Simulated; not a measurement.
**Geometry relaxation, with input and output: SiH₂OF**

SiH₂OF, multiplicity 2, computed with B3LYP/def2-SVP, UKS.

Figures and captions count atoms from 1; the log counts them from 0 in places.

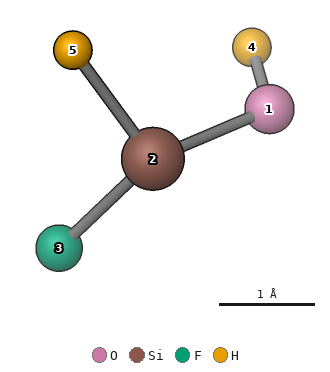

**Figure 1.** The starting structure (ball-and-stick view, seen at a tilt; atoms are numbered from 1 in the order of the input).

The input:
```yaml
crystal:
  periodic: [false, false, false]
  atoms:
    - {symbol: O, position_ang: [-0.392500, -0.610800, 1.768100]}
    - {symbol: Si, position_ang: [-0.831500, -0.160600, 0.257700]}
    - {symbol: F, position_ang: [-1.775600, 1.133800, 0.319400]}
    - {symbol: H, position_ang: [-1.050500, -1.005600, 2.343000]}
    - {symbol: H, position_ang: [-1.664600, -1.215400, -0.380600]}
basis:
  gaussian: {orbitals: def2-SVP}
total_charge: 0
magnetization: {spin_polarized: true, initial_magnetization: 1}
hamiltonian: {xc: {name: B3LYP}}
relax: {}
```

Launch command:
```bash
dft run molecule.yaml --threads 1 --pin off --max-ram 3480MiB --events-out events.jsonl --progress --plain --runs-dir runs
```

What the program printed:
```
The last accepted step is kept in runs//last_step.txt (removed where the run ends without a failure and the disk answers)
Functional definition: B3LYP
  name "B3LYP"
  parameter a0 = 0.2
  parameter ax = 0.72
  parameter ac = 0.81
  exchange = (1 - a0 - ax)*slater_x + ax*b88_x + a0*exact_x
  correlation = (1 - ac)*vwn_rpa_c + ac*lyp_c
557 factors; integrals over basis functions are off by at most 4.0e-4 eV
mean field evaluation 1: about -12663.9982 eV, gradient 4.0e1 eV
mean field evaluation 2: about -12652.8709 eV, gradient 6.8e1 eV
mean field evaluation 4: about -12669.2222 eV, gradient 3.4e0 eV
mean field evaluation 8: about -12669.2611 eV, gradient 2.1e-2 eV
mean field -12669.26109284 eV, -465.5867576284 hartree, gradient 7.2e-5 eV, S^2 0.751338; 0 other end points of the search recorded, 0 dependent functions left out
the calculation of the forces begins
reference -12669.26128022 eV, -465.5867645142 hartree; 17, 16 occupied and 39, 40 virtual orbitals, 557 factors
relax step   1: F+E_penalty+E_count = -12669.26109284 eV  Δ(F+E_penalty+E_count) = +0.000e0 eV  max|allowed force component| = 8.840e-1 eV/Å  Δτ_max = 0.0000 Å  (25 SCF iters, accepted)
these checks for a lower state are left out or cut short: starts, cluster_reference, orbital_swaps, neighbouring_geometries, increment
557 factors; integrals over basis functions are off by at most 4.0e-4 eV
mean field evaluation 16: about -12669.2734 eV, gradient 1.2e0 eV
mean field -12669.28272437 eV, -465.5875525725 hartree, gradient 3.2e-5 eV, S^2 0.751360; 0 other end points of the search recorded, 0 dependent functions left out
[... from here on the field's lines of each further geometry are left out, up to the last ...]
relax step   2: F+E_penalty+E_count = -12669.28272437 eV  Δ(F+E_penalty+E_count) = -2.163e-2 eV  max|allowed force component| = 4.495e-1 eV/Å  Δτ_max = 0.0345 Å  (25 SCF iters, accepted)
relax step   3: F+E_penalty+E_count = -12669.29110429 eV  Δ(F+E_penalty+E_count) = -8.380e-3 eV  max|allowed force component| = 7.566e-2 eV/Å  Δτ_max = 0.0182 Å  (26 SCF iters, accepted)
relax step   4: F+E_penalty+E_count = -12669.29215966 eV  Δ(F+E_penalty+E_count) = -1.055e-3 eV  max|allowed force component| = 6.497e-2 eV/Å  Δτ_max = 0.0159 Å  (25 SCF iters, accepted)
relax step   5: F+E_penalty+E_count = -12669.29387465 eV  Δ(F+E_penalty+E_count) = -1.715e-3 eV  max|allowed force component| = 4.267e-1 eV/Å  Δτ_max = 0.0910 Å  (28 SCF iters, accepted)
relax step   6: F+E_penalty+E_count = -12669.30849052 eV  Δ(F+E_penalty+E_count) = -1.462e-2 eV  max|allowed force component| = 2.408e-1 eV/Å  Δτ_max = 0.1408 Å  (30 SCF iters, accepted)
relax step   7: F+E_penalty+E_count = -12669.31390198 eV  Δ(F+E_penalty+E_count) = -5.411e-3 eV  max|allowed force component| = 3.445e-1 eV/Å  Δτ_max = 0.0532 Å  (26 SCF iters, accepted)
relax step   8: F+E_penalty+E_count = -12669.33097067 eV  Δ(F+E_penalty+E_count) = -1.707e-2 eV  max|allowed force component| = 3.763e-1 eV/Å  Δτ_max = 0.1245 Å  (30 SCF iters, accepted)
relax step   9: F+E_penalty+E_count = -12669.33264881 eV  Δ(F+E_penalty+E_count) = -1.678e-3 eV  max|allowed force component| = 3.872e-1 eV/Å  Δτ_max = 0.0213 Å  (26 SCF iters, accepted)
relax step  10: F+E_penalty+E_count = -12669.20701759 eV  Δ(F+E_penalty+E_count) = +1.256e-1 eV  max|allowed force component| = 2.300e0 eV/Å  Δτ_max = 0.1968 Å  (31 SCF iters, rejected (line search))
relax step  11: F+E_penalty+E_count = -12669.34520177 eV  Δ(F+E_penalty+E_count) = -1.255e-2 eV  max|allowed force component| = 4.969e-1 eV/Å  Δτ_max = 0.0981 Å  (28 SCF iters, accepted)
relax step  12: F+E_penalty+E_count = -12669.36511565 eV  Δ(F+E_penalty+E_count) = -1.991e-2 eV  max|allowed force component| = 2.106e-1 eV/Å  Δτ_max = 0.1000 Å  (30 SCF iters, accepted)
relax step  13: F+E_penalty+E_count = -12669.37313526 eV  Δ(F+E_penalty+E_count) = -8.020e-3 eV  max|allowed force component| = 3.407e-1 eV/Å  Δτ_max = 0.1499 Å  (30 SCF iters, accepted)
relax step  14: F+E_penalty+E_count = -12669.36376857 eV  Δ(F+E_penalty+E_count) = +9.367e-3 eV  max|allowed force component| = 6.678e-1 eV/Å  Δτ_max = 0.0657 Å  (29 SCF iters, rejected (line search))
relax step  15: F+E_penalty+E_count = -12669.38783171 eV  Δ(F+E_penalty+E_count) = -1.470e-2 eV  max|allowed force component| = 1.803e-1 eV/Å  Δτ_max = 0.0319 Å  (26 SCF iters, accepted)
relax step  16: F+E_penalty+E_count = -12669.39256003 eV  Δ(F+E_penalty+E_count) = -4.728e-3 eV  max|allowed force component| = 2.086e-1 eV/Å  Δτ_max = 0.0519 Å  (26 SCF iters, accepted)
relax step  17: F+E_penalty+E_count = -12669.28396830 eV  Δ(F+E_penalty+E_count) = +1.086e-1 eV  max|allowed force component| = 2.245e0 eV/Å  Δτ_max = 0.1493 Å  (31 SCF iters, rejected (line search))
relax step  18: F+E_penalty+E_count = -12669.39463795 eV  Δ(F+E_penalty+E_count) = -2.078e-3 eV  max|allowed force component| = 2.378e-2 eV/Å  Δτ_max = 0.0378 Å  (26 SCF iters, accepted)
relax step  19: F+E_penalty+E_count = -12669.39466369 eV  Δ(F+E_penalty+E_count) = -2.574e-5 eV  max|allowed force component| = 1.327e-2 eV/Å  Δτ_max = 0.0017 Å  (21 SCF iters, accepted)
the calculation of the forces begins
reference -12669.39486038 eV, -465.5916734948 hartree; 17, 16 occupied and 39, 40 virtual orbitals, 557 factors
relax step  20: F+E_penalty+E_count = -12669.39467636 eV  Δ(F+E_penalty+E_count) = -1.267e-5 eV  max|allowed force component| = 5.180e-3 eV/Å  Δτ_max = 0.0009 Å  (21 SCF iters, accepted)
557 factors; integrals over basis functions are off by at most 3.9e-4 eV
mean field evaluation 128: about -12664.0575 eV, gradient 4.0e1 eV
```

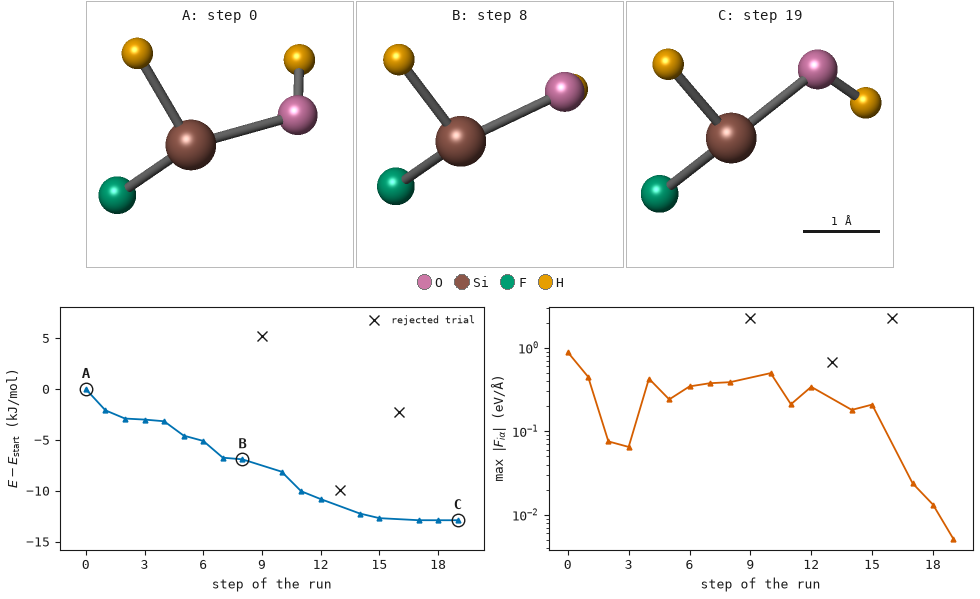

**Figure 2.** Frames of the relaxation (ball-and-stick view, seen at a tilt) above the curves, on which the letters mark them (the first geometry is step 0 here and step 1 in the log).

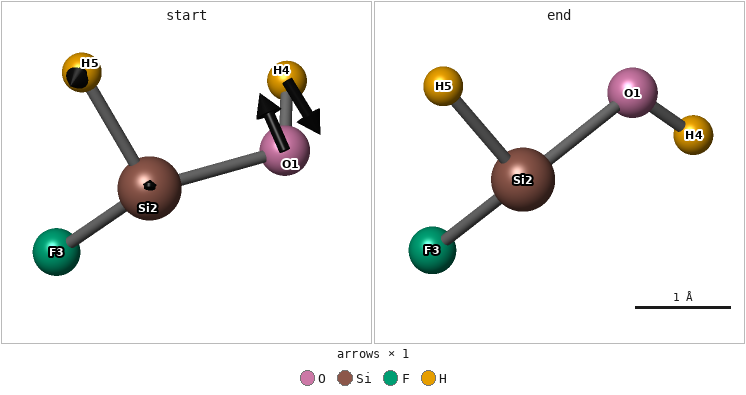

**Figure 3.** Before (left) and after (right) the relaxation, at one scale (ball-and-stick view, seen at a tilt). The black arrows give the displacements, at true length. The energy falls by 12.9 kJ/mol in 19 geometry steps. The largest force component goes from 0.88 to 0.0052 eV/Å. The line search rejected the trial steps at points 9, 13, 16 (counted from 0) and went back. The largest moves after the best rigid fit, 0.67 Å, are those of O1 and H4. Largest moves by element: H 0.67 Å, O 0.67 Å, Si 0.10 Å, F 0.07 Å. Among the contacts that change: Si2–F3 1.603 → 1.635 Å, O1–Si2 1.636 → 1.661 Å, Si2–H5 1.488 → 1.497 Å, O1–H4 0.959 → 0.965 Å. Among the angles that change: O1–Si2–H5 110.6° → 105.2°, F3–Si2–H5 105.0° → 108.1°. (Atoms are counted from 1 in the order of the input.)

```
mean field -12669.39467636 eV, -465.5916667319 hartree, gradient 2.2e-5 eV, S^2 0.751585; 1 other end points of the search recorded, 0 dependent functions left out
the calculation of the forces begins
reference -12669.39486038 eV, -465.5916734948 hartree; 17, 16 occupied and 39, 40 virtual orbitals, 557 factors
Total energy: -12669.39486038 eV, -465.5916734948 hartree
Atom 0 at    -0.875952    -1.020231     1.748020 Å, force    -0.000491     0.001843    -0.001555 eV/Å
Atom 1 at    -0.894707    -0.189181     0.309595 Å, force     0.005180    -0.004520     0.002846 eV/Å
Atom 2 at    -1.932058     1.070861     0.403070 Å, force    -0.002962    -0.000016    -0.001409 eV/Å
Atom 3 at    -0.580171    -0.561321     2.544230 Å, force     0.000522     0.000068     0.001266 eV/Å
Atom 4 at    -1.431812    -1.158728    -0.697315 Å, force    -0.002248     0.002625    -0.001148 eV/Å
Dipole moment:     0.275408    -0.000265     0.173216 e Å
```

Trajectory as extended XYZ (Å, eV, eV/Å), 20 frames, from step=1 to step=20:
```
5
Properties=species:S:1:pos:R:3:forces:R:3 step=1 energy=-12669.26109
O    -0.3925   -0.6108    1.7681    0.4368  -0.0333   0.3437
Si   -0.8315   -0.1606    0.2577    0.4983  -0.4624  -0.4978
F    -1.7756    1.1338    0.3194   -0.5800   0.8840   0.0321
H    -1.0505   -1.0056    2.3430   -0.2334  -0.1568   0.3188
H    -1.6646   -1.2154   -0.3806   -0.1216  -0.2315  -0.1968
5
Properties=species:S:1:pos:R:3:forces:R:3 step=2 energy=-12669.28272
O    -0.3870   -0.6169    1.7730    0.0739  -0.1010   0.2396
Si   -0.8425   -0.1658    0.2577    0.3684  -0.2870  -0.3604
F    -1.7768    1.1509    0.3215   -0.3601   0.4495   0.0341
H    -1.0439   -0.9989    2.3681   -0.0254  -0.0170   0.1088
H    -1.6645   -1.2278   -0.4128   -0.0568  -0.0445  -0.0220
5
Properties=species:S:1:pos:R:3:forces:R:3 step=3 energy=-12669.29110
O    -0.3827   -0.6302    1.7739   -0.0757  -0.0553   0.0347
Si   -0.8349   -0.1671    0.2502    0.0258  -0.0630  -0.0153
F    -1.7863    1.1562    0.3247   -0.0374   0.0315   0.0106
H    -1.0453   -0.9883    2.3828    0.0668   0.0579  -0.0322
H    -1.6656   -1.2292   -0.4240    0.0205   0.0289   0.0022
5
Properties=species:S:1:pos:R:3:forces:R:3 step=4 energy=-12669.29216
O    -0.3811   -0.6398    1.7711   -0.0650  -0.0371  -0.0179
Si   -0.8349   -0.1705    0.2487    0.0010   0.0166   0.0256
F    -1.7891    1.1538    0.3314    0.0113  -0.0439   0.0065
H    -1.0462   -0.9741    2.3899    0.0432   0.0467  -0.0155
H    -1.6634   -1.2279   -0.4334    0.0096   0.0176   0.0013
5
Properties=species:S:1:pos:R:3:forces:R:3 step=5 energy=-12669.29387
O    -0.3727   -0.6944    1.7515   -0.4267  -0.1208   0.2509
Si   -0.8319   -0.1860    0.2406   -0.0925   0.2395   0.1242
F    -1.8037    1.1320    0.3728    0.1538  -0.2478  -0.0116
H    -1.0548   -0.8905    2.4247    0.3780   0.1457  -0.3587
H    -1.6516   -1.2197   -0.4821   -0.0126  -0.0165  -0.0048
5
Properties=species:S:1:pos:R:3:forces:R:3 step=6 energy=-12669.30849
O    -0.4219   -0.7866    1.7256    0.2408  -0.0978  -0.1771
Si   -0.8357   -0.1976    0.2396   -0.0091   0.0448  -0.0727
F    -1.8174    1.0971    0.4193   -0.0107  -0.0279   0.0304
H    -1.0147   -0.7677    2.4806   -0.2226   0.0764   0.2165
H    -1.6251   -1.2038   -0.5574    0.0016   0.0045   0.0030
5
Properties=species:S:1:pos:R:3:forces:R:3 step=7 energy=-12669.31390
O    -0.4322   -0.8210    1.7181   -0.2032  -0.0559   0.3394
Si   -0.8344   -0.2046    0.2372   -0.0445   0.0732  -0.0529
F    -1.8242    1.0827    0.4411    0.0215  -0.0654   0.0271
H    -1.0066   -0.7181    2.4979    0.2035   0.0349  -0.3445
H    -1.6173   -1.1976   -0.5867    0.0227   0.0132   0.0309
5
Properties=species:S:1:pos:R:3:forces:R:3 step=8 energy=-12669.33097
O    -0.4985   -0.9105    1.7061    0.1912  -0.1955  -0.2671
Si   -0.8265   -0.2092    0.2423   -0.1027  -0.0221  -0.1081
F    -1.8399    1.0499    0.4935    0.0115   0.0185   0.0357
H    -0.9634   -0.6020    2.4851   -0.1663   0.1847   0.3763
H    -1.5864   -1.1868   -0.6194    0.0663   0.0144  -0.0367
5
Properties=species:S:1:pos:R:3:forces:R:3 step=9 energy=-12669.33265
O    -0.5062   -0.9130    1.7039    0.1930  -0.2400  -0.3103
Si   -0.8342   -0.2124    0.2384    0.0407  -0.0623  -0.0454
F    -1.8334    1.0496    0.5138   -0.0851   0.0604  -0.0138
H    -0.9619   -0.5868    2.4808   -0.1648   0.1986   0.3872
H    -1.5790   -1.1960   -0.6294    0.0162   0.0434  -0.0178
5
Properties=species:S:1:pos:R:3:forces:R:3 step=10 energy=-12669.20702 accepted=F
O    -0.6239   -1.0459    1.6952   -0.7909   2.0066   2.2900
Si   -0.8423   -0.2301    0.2522    0.0038  -0.2140  -0.0239
F    -1.8604    1.0090    0.5704   -0.0686   0.0731  -0.0364
H    -0.8615   -0.4189    2.5029    0.7843  -1.9480  -2.2998
H    -1.5266   -1.1727   -0.7131    0.0714   0.0823   0.0700
5
Properties=species:S:1:pos:R:3:forces:R:3 step=11 energy=-12669.34520
O    -0.5723   -0.9724    1.7059   -0.2806   0.2267   0.4612
Si   -0.8398   -0.2170    0.2500   -0.0315   0.0921   0.0203
F    -1.8601    1.0412    0.4912    0.0429  -0.0334   0.0542
H    -0.8871   -0.5420    2.5258    0.2394  -0.2084  -0.4969
H    -1.5554   -1.1684   -0.6652    0.0299  -0.0770  -0.0388
5
Properties=species:S:1:pos:R:3:forces:R:3 step=12 energy=-12669.36512
O    -0.6637   -1.0128    1.7075   -0.0774   0.0640   0.2106
Si   -0.8437   -0.2135    0.2638   -0.1598  -0.0289  -0.1341
F    -1.8732    1.0354    0.5087    0.0227   0.0226  -0.0065
H    -0.8135   -0.4963    2.5143    0.1033  -0.1032  -0.1009
H    -1.5206   -1.1714   -0.6868    0.1113   0.0454   0.0309
5
Properties=species:S:1:pos:R:3:forces:R:3 step=13 energy=-12669.37313
O    -0.7648   -1.0222    1.7425   -0.2104   0.0367  -0.0872
Si   -0.8982   -0.2161    0.2897    0.3407   0.0405   0.0219
F    -1.9019    1.0636    0.4414   -0.1211  -0.0353   0.0481
H    -0.6768   -0.5246    2.5690    0.0247  -0.0319  -0.2049
H    -1.4731   -1.1593   -0.7349   -0.0339  -0.0100   0.2221
5
Properties=species:S:1:pos:R:3:forces:R:3 step=14 energy=-12669.36377 accepted=F
O    -0.8177   -1.0339    1.7321    0.1118   0.5817  -0.4049
Si   -0.8550   -0.1680    0.2782   -0.5240  -0.6678   0.6387
F    -1.9274    1.0638    0.4228    0.1824  -0.0260  -0.0225
H    -0.6462   -0.5493    2.5568   -0.0155  -0.1130  -0.2684
H    -1.4684   -1.1711   -0.6822    0.2453   0.2252   0.0570
5
Properties=species:S:1:pos:R:3:forces:R:3 step=15 energy=-12669.38783
O    -0.7949   -1.0284    1.7339   -0.0582   0.1585  -0.0474
Si   -0.8799   -0.1994    0.2880   -0.0080  -0.1118   0.1301
F    -1.9112    1.0611    0.4411   -0.0031  -0.0172   0.0023
H    -0.6622   -0.5281    2.5535    0.0160  -0.0756  -0.1803
H    -1.4664   -1.1639   -0.7089    0.0533   0.0461   0.0953
5
Properties=species:S:1:pos:R:3:forces:R:3 step=16 energy=-12669.39256
O    -0.8387   -1.0211    1.7421   -0.0616   0.0029  -0.2086
Si   -0.8883   -0.1914    0.2976    0.0218  -0.1186   0.1259
F    -1.9235    1.0671    0.4171   -0.0278   0.0238   0.0006
H    -0.6157   -0.5512    2.5538    0.0378   0.0595   0.0242
H    -1.4485   -1.1620   -0.7030    0.0298   0.0324   0.0579
5
Properties=species:S:1:pos:R:3:forces:R:3 step=17 energy=-12669.28397 accepted=F
O    -0.9622   -1.0119    1.7604    1.3391   1.0686   2.2267
Si   -0.9169   -0.1745    0.3240    0.0471  -0.0223   0.0191
F    -1.9588    1.0849    0.3471    0.0085  -0.0323   0.0169
H    -0.4781   -0.6041    2.5774   -1.3567  -1.0477  -2.2445
H    -1.3986   -1.1530   -0.7013   -0.0380   0.0336  -0.0183
5
Properties=species:S:1:pos:R:3:forces:R:3 step=18 energy=-12669.39464
O    -0.8752   -1.0191    1.7469    0.0020   0.0001  -0.0063
Si   -0.8940   -0.1877    0.3085    0.0043  -0.0238   0.0185
F    -1.9323    1.0710    0.4026   -0.0086   0.0120  -0.0028
H    -0.5809   -0.5632    2.5452    0.0022   0.0064  -0.0011
H    -1.4323   -1.1595   -0.6955    0.0001   0.0053  -0.0084
5
Properties=species:S:1:pos:R:3:forces:R:3 step=19 energy=-12669.39466
O    -0.8758   -1.0197    1.7477   -0.0005  -0.0050   0.0054
Si   -0.8945   -0.1888    0.3095   -0.0106   0.0040  -0.0095
F    -1.9324    1.0715    0.4030    0.0081  -0.0133  -0.0029
H    -0.5802   -0.5621    2.5446    0.0012   0.0028   0.0015
H    -1.4319   -1.1595   -0.6972    0.0019   0.0116   0.0054
5
Properties=species:S:1:pos:R:3:forces:R:3 step=20 energy=-12669.39468
O    -0.8760   -1.0202    1.7480   -0.0005   0.0018  -0.0016
Si   -0.8947   -0.1892    0.3096    0.0052  -0.0045   0.0028
F    -1.9321    1.0709    0.4031   -0.0030   0.0000  -0.0014
H    -0.5802   -0.5613    2.5442    0.0005   0.0001   0.0013
H    -1.4318   -1.1587   -0.6973   -0.0022   0.0026  -0.0011
```

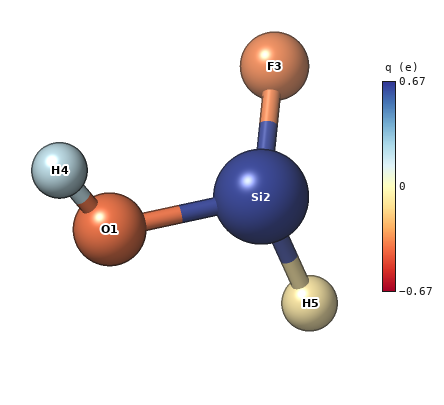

**Figure 4.** Mulliken charges, as the colour of each atom (ball-and-stick view, seen at a tilt; atoms are numbered from 1 in the order of the input). By element: O −0.38, Si +0.63, F −0.35 and H −0.10 to +0.20 e.

Summary:

- outcome: converged
- total energy: −465.591673 hartree
- basis functions: 56
- largest force: 0.007 eV/Å
- ⟨S²⟩: 0.752
- SCF solution under orbital rotations: stable
- dipole moment: 1.56 D
- hardware: 1 thread of Arm Neoverse V1, 24 GiB of memory available, shared host
- wall time: 41 s
- peak memory: 0.14 GiB
